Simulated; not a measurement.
ClH3Sn···H2O2

Input file:

```
crystal:
  periodic: [false, false, false]
  atoms:
    - {symbol: Sn, position_ang: [-0.290124, 0.119221, -1.487054]}
    - {symbol: Cl, position_ang: [1.571359, -1.061664, -0.638439]}
    - {symbol: H, position_ang: [-0.167761, -0.169513, -3.164119]}
    - {symbol: H, position_ang: [-1.669521, -0.594271, -0.813532]}
    - {symbol: H, position_ang: [-0.041407, 1.757896, -1.125840]}
    - {symbol: H, position_ang: [0.665098, -1.052872, 1.490054]}
    - {symbol: O, position_ang: [0.077870, -0.690413, 2.176820]}
    - {symbol: O, position_ang: [-0.346290, 0.517264, 1.556988]}
    - {symbol: H, position_ang: [0.200675, 1.174551, 2.005123]}
basis:
  gaussian: {orbitals: def2-TZVPP}
hamiltonian: {xc: pbe0, dispersion: d4}
output: {orbitals: {seedname: orbitals}}
```

Run with:

```sh
dft run in.yaml --threads 4 --pin off --events-out ev --progress --plain --max-ram 9574MiB
```

The reactant side of a reaction path; geometry: PBE0-D4/def2-TZVP; core potentials replace the inner electrons of Sn.

Method: RKS PBE0-D4/def2-TZVPP.

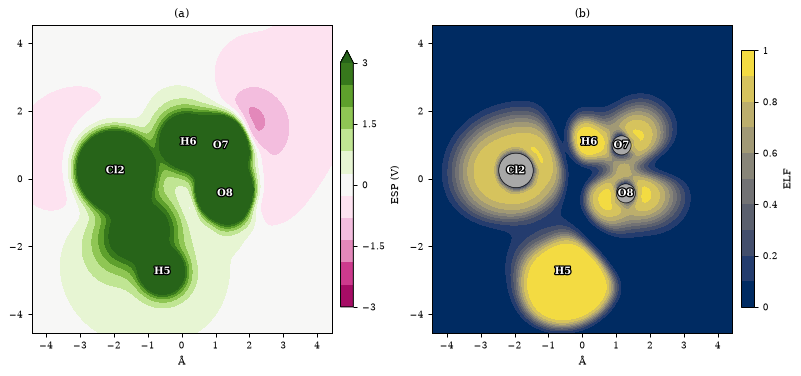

Figure 1. (a) molecular electrostatic potential; (b) ELF on the plane of atoms H6, O7 and O8. Grey discs cover the atomic cores in the ELF map.

### Interpret the plot.

The section cuts through Cl, H and O sites.
Cl2···H6 (2.31 Å): the ELF dips to about 0.10 between them: by its geometry a hydrogen bond between the two molecules, with no shared pair.
O–O (1.42 Å): the ELF peaks at about 0.75 between the atoms.
O–H (0.97 Å): the ELF climbs to about 1 towards the hydrogen, as it does in any bond to H: a covalent bond by its length.
The ELF also peaks beside O8, Cl2 and O7, away from the bonds: lone-pair regions.
Outside the dense part of the complex the potential is most negative (−1.5 V) near O7.

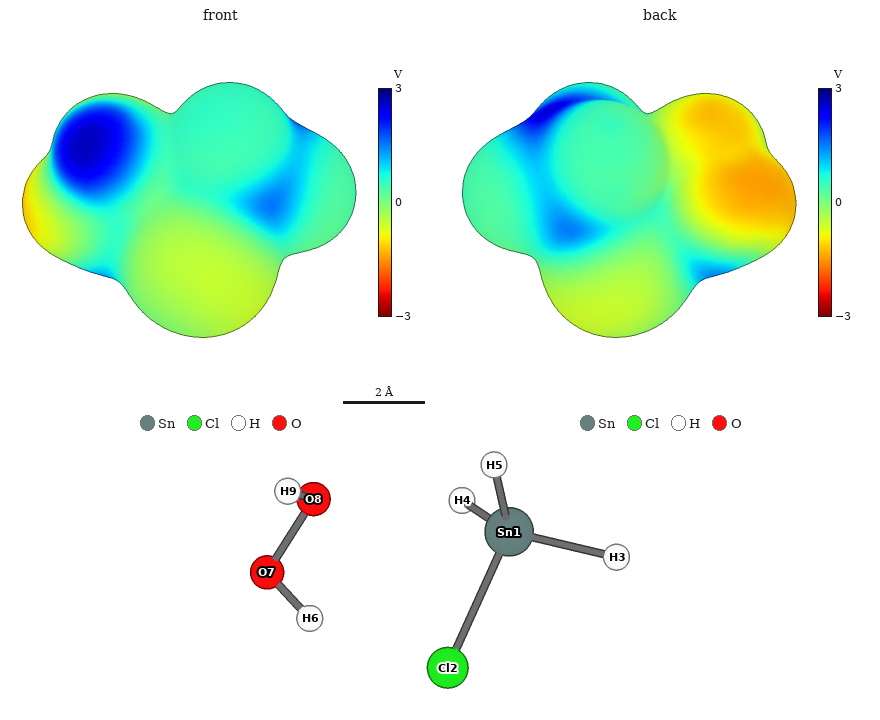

Figure 2. The electrostatic potential painted on the density surface at 0.002 e/bohr³, seen from the front and from behind; red is negative and blue positive. The bare structure is drawn below in the same view.

### Describe the electrostatic potential map.

The most negative region (about −1.4 V, or −32 kcal/mol for a unit charge) lies over O7, the most positive (about +2.6 V, or +60 kcal/mol for a unit charge) over H9. O7 is a likely acceptor of a hydrogen bond.

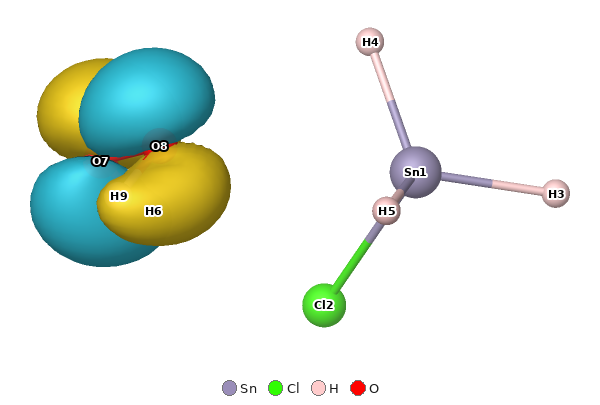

Figure 3. The HOMO at ±0.15 Å⁻³ᐟ² (yellow and cyan are the two phases), seen from one side.

### What is the character of this orbital?

Its weight (Hirshfeld) is mainly on O7 (about 50 %) and O8 (about 35 %); π-antibonding (π*) across O7–O8. Its energy is −8.38 eV.

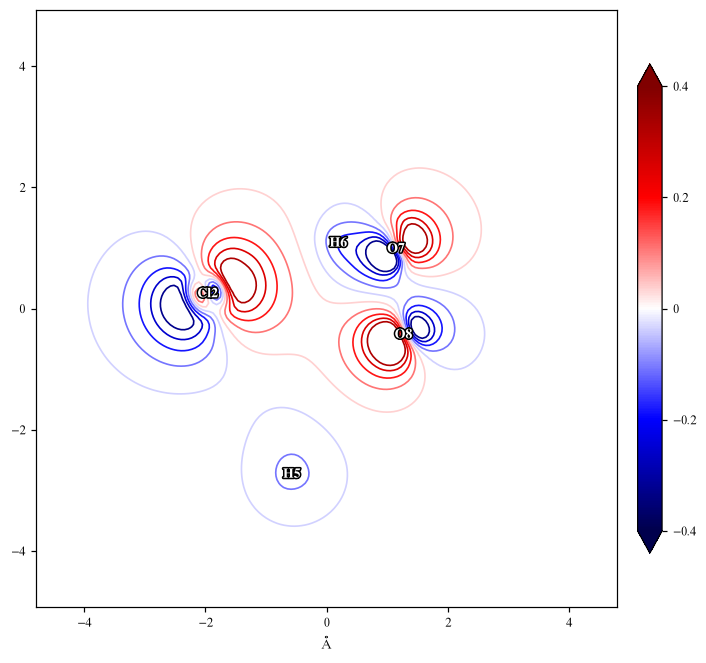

Figure 4. The HOMO−1 on the plane of atoms H6, O7 and O8 (values in Å⁻³ᐟ²; the overall sign is arbitrary).

### Describe this orbital and give its energy.

By Hirshfeld shares it lies mainly on Cl2 (about 25 %), O7 (about 25 %), O8 (about 15 %), Sn1 (about 10 %) and H3 (about 10 %). Its energy is −8.66 eV.

Timing: a run of the PBE0-D4/def2-TZVPP calculation behind this (9 atoms in its input) took 1.8 s of wall time on 4 threads of Intel Xeon Platinum 8375C. The host was shared, and the program was a development build.
